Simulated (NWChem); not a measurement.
**Single-point calculation of BH$_{3}$O$_{2}$**

System: BH$_{3}$O$_{2}$.
Method: r2SCAN/3-21G, RKS (NWChem 7.3.0).

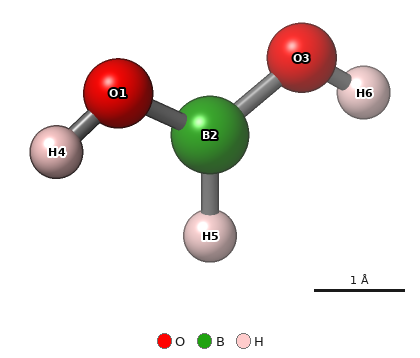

**Figure 1.** The structure (ball-and-stick view, seen at a tilt; atoms are numbered from 1 in the order of the input). Bond lengths as drawn: B–H 1.20 Å, B–O 1.36 Å and H–O 0.96 Å.

Input file:
```
START nw
memory total 2200 mb
GEOMETRY noautosym nocenter noautoz
 O    -1.183230   -0.513830   -0.244120
 B     0.042470    0.038770   -0.065220
 O     0.573570   -0.043130    1.180180
 H    -1.501730   -0.422830   -1.142920
 H     0.630770    0.576270   -0.968420
 H     1.438170    0.364770    1.240480
END
BASIS spherical bse
 * library 3-21G
END
DFT
 xc r2scan
 grid fine
 convergence energy 1e-08
 iterations 100
 mulliken
 print low
END
TASK dft
```

Run on 1 thread of Intel Xeon (Sapphire Rapids), 16 GiB of memory available, shared host.

Launched with:
```bash
nwchem nw.nw > nw.out
```

Log:
```
Northwest Computational Chemistry Package (NWChem) 7.3.0
             --------------------------------------------------------

           Job information
           ---------------

    nwchem branch   = 7.3.0
    use scalapack   = T
    input           = nw.nw
    prefix          = nw.
    data base       = ./nw.db
    status          = startup
    nproc           =        1

           Memory information
           ------------------

    heap     =     72089596 doubles =      550.0 Mbytes
    stack    =     72089601 doubles =      550.0 Mbytes
    global   =    144179200 doubles =     1100.0 Mbytes (distinct from heap & stack)
    total    =    288358397 doubles =     2200.0 Mbytes
    verify   = yes
    hardfail = no

           Directory information
           ---------------------

  0 permanent = .
  0 scratch   = .

                                NWChem Input Module
                                -------------------

 Scaling coordinates for geometry "geometry" by  1.889725989
 (inverse scale =  0.529177249)

                             Geometry "geometry" -> ""
                             -------------------------

 Output coordinates in angstroms (scale by  1.889725989 to convert to a.u.)

  No.       Tag          Charge          X              Y              Z
 ---- ---------------- ---------- -------------- -------------- --------------
    1 O                    8.0000    -1.18323000    -0.51383000    -0.24412000
    2 B                    5.0000     0.04247000     0.03877000    -0.06522000
    3 O                    8.0000     0.57357000    -0.04313000     1.18018000
    4 H                    1.0000    -1.50173000    -0.42283000    -1.14292000
    5 H                    1.0000     0.63077000     0.57627000    -0.96842000
    6 H                    1.0000     1.43817000     0.36477000     1.24048000

      Atomic Mass
      -----------

      O                 15.994910
      B                 11.009310
      H                  1.007825

 Effective nuclear repulsion energy (a.u.)      66.7052493630

            Nuclear Dipole moment (a.u.)
            ----------------------------
        X                 Y               Z
 ---------------- ---------------- ----------------
    -7.7435679779    -7.0744160054    11.8892488517

            XYZ format geometry
            -------------------
     6
 geometry
 O                    -1.18323000    -0.51383000    -0.24412000
 B                     0.04247000     0.03877000    -0.06522000
 O                     0.57357000    -0.04313000     1.18018000
 H                    -1.50173000    -0.42283000    -1.14292000
 H                     0.63077000     0.57627000    -0.96842000
 H                     1.43817000     0.36477000     1.24048000

 ==============================================================================
                                internuclear distances
 ------------------------------------------------------------------------------
       center one      |      center two      | atomic units |  angstroms
 ------------------------------------------------------------------------------
    2 B                |   1 O                |     2.56315  |     1.35636
    3 O                |   2 B                |     2.56321  |     1.35639
    4 H                |   1 O                |     1.81016  |     0.95790
    5 H                |   2 B                |     2.27614  |     1.20448
    6 H                |   3 O                |     1.81015  |     0.95789
 ------------------------------------------------------------------------------
                         number of included internuclear distances:          5
 ==============================================================================

 ==============================================================================
                                 internuclear angles
 ------------------------------------------------------------------------------
        center 1       |       center 2       |       center 3       |  degrees
 ------------------------------------------------------------------------------
    2 B                |   1 O                |   4 H                |   112.68
    1 O                |   2 B                |   3 O                |   116.77
    1 O                |   2 B                |   5 H                |   121.62
    3 O                |   2 B                |   5 H                |   121.61
    2 B                |   3 O                |   6 H                |   112.68
 ------------------------------------------------------------------------------
                            number of included internuclear angles:          5
 ==============================================================================

 Summary of "ao basis" -> "" (spherical)
 ------------------------------------------------------------------------------
       Tag                 Description            Shells   Functions and Types
 ---------------- ------------------------------  ------  ---------------------
 *                           3-21G                    on all atoms

                                 NWChem DFT Module
                                 -----------------

                      Basis "ao basis" -> "ao basis" (spherical)
                      -----
  [basis functions not shown]

 Summary of "ao basis" -> "ao basis" (spherical)
 ------------------------------------------------------------------------------
       Tag                 Description            Shells   Functions and Types
 ---------------- ------------------------------  ------  ---------------------
 O                           3-21G                   5        9   3s2p
 B                           3-21G                   5        9   3s2p
 H                           3-21G                   2        2   2s

  Caching 1-el integrals
   Time after variat. SCF:      0.0

     ---------------------------------------------
      Total Density - Mulliken Population Analysis
     ---------------------------------------------

    Atom       Charge   Shell Charges
 -----------   ------   -------------------------------------------------------
    1 O    8     8.91   1.99  0.44  2.29  1.42  2.78
    2 B    5     4.16   1.99  0.41  0.90  0.49  0.36
    3 O    8     8.91   1.99  0.44  2.29  1.42  2.78
    4 H    1     0.48   0.32  0.17
    5 H    1     1.06   0.43  0.63
    6 H    1     0.48   0.32  0.17
   Time prior to 1st pass:      0.0

           Memory utilization after 1st SCF pass:
           Heap Space remaining (MW):       37.50            37501108
          Stack Space remaining (MW):       72.09            72089244

   convergence    iter        energy       DeltaE   RMS-Dens  Diis-err    time
 ---------------- ----- ----------------- --------- --------- ---------  ------
 d= 0,ls=0.0,diis     1   -176.0268314175 -2.43D+02  4.03D-02  7.51D-01     0.3
 d= 0,ls=0.0,diis     2   -175.9608392614  6.60D-02  2.44D-02  1.59D+00     0.5
 d= 0,ls=0.0,diis     3   -176.1136655775 -1.53D-01  1.75D-03  1.88D-02     0.6
 d= 0,ls=0.0,diis     4   -176.1152115479 -1.55D-03  3.87D-04  1.80D-04     0.8
 d= 0,ls=0.0,diis     5   -176.1152387325 -2.72D-05  1.96D-05  6.46D-07     1.0
 d= 0,ls=0.0,diis     6   -176.1152387875 -5.50D-08  5.35D-06  4.97D-08     1.2
 d= 0,ls=0.0,diis     7   -176.1152387925 -4.98D-09  2.19D-06  1.37D-08     1.4

         Total DFT energy =     -176.115238792467
      One electron energy =     -373.183879950918
           Coulomb energy =      152.632916915906
    Exchange-Corr. energy =      -22.269525120491
 Nuclear repulsion energy =       66.705249363035

 Numeric. integr. density =       23.999999739367

     Total iterative time =      1.4s

     ---------------------------------------------
      Total Density - Mulliken Population Analysis
     ---------------------------------------------

    Atom       Charge   Shell Charges
 -----------   ------   -------------------------------------------------------
    1 O    8     8.58   1.98  0.43  2.15  1.46  2.56
    2 B    5     4.54   1.98  0.39  1.24  0.40  0.52
    3 O    8     8.58   1.98  0.43  2.15  1.46  2.56
    4 H    1     0.61   0.44  0.18
    5 H    1     1.08   0.46  0.62
    6 H    1     0.61   0.44  0.18

     -------------------------------------------
      Total Density - Lowdin Population Analysis
     -------------------------------------------

    Atom       Charge   Shell Charges
 -----------   ------   -------------------------------------------------------
    1 O    8     8.24   1.98  0.57  2.11  0.98  2.60
    2 B    5     5.00   1.97  0.41  1.25  0.45  0.92
    3 O    8     8.24   1.98  0.57  2.11  0.98  2.60
    4 H    1     0.72   0.44  0.28
    5 H    1     1.07   0.47  0.60
    6 H    1     0.72   0.44  0.28

 Task  times  cpu:        1.4s     wall:        1.4s
 Total times  cpu:        1.4s     wall:        1.4s
```

Summary:

- outcome: converged
- total energy: −176.115239 hartree
- wall time: 1.9 s
- peak memory: 0.11 GiB
